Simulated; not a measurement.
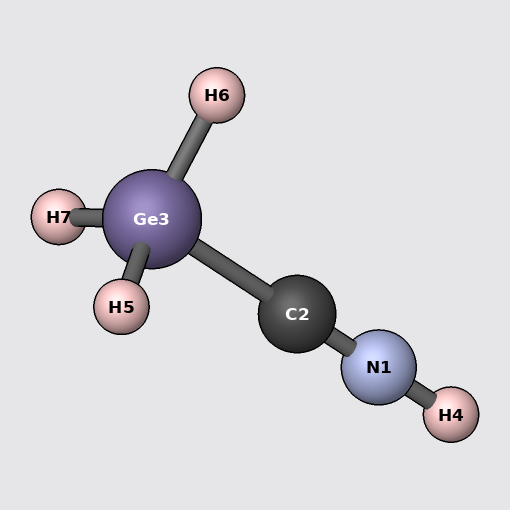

The questions are on Mulliken charges. Charge +1, singlet. The computed structure is the end point of a PBE0-D4/def2-TZVP optimisation. No frequency run is at hand to confirm it as a minimum. Method: RKS PBE0-D4/def2-TZVP.

> Which atom carries the highest charge (most positive or least negative)?

H4 (0.39 e).

> And the lowest?

N1 (0.01 e).

List the Mulliken charges.

```tsv
atom	value (e)
N1	0.01
C2	0.08
Ge3	0.10
H4	0.39
H5	0.14
H6	0.14
H7	0.14
```

Mulliken values depend strongly on the basis set and can even reverse the polarity of a bond.

Run time: the PBE0-D4/def2-TZVP relaxation behind this (7 atoms in its input) took 13 s of wall time on 2 threads of Arm Neoverse V2. The host was shared, and the program was a development build.
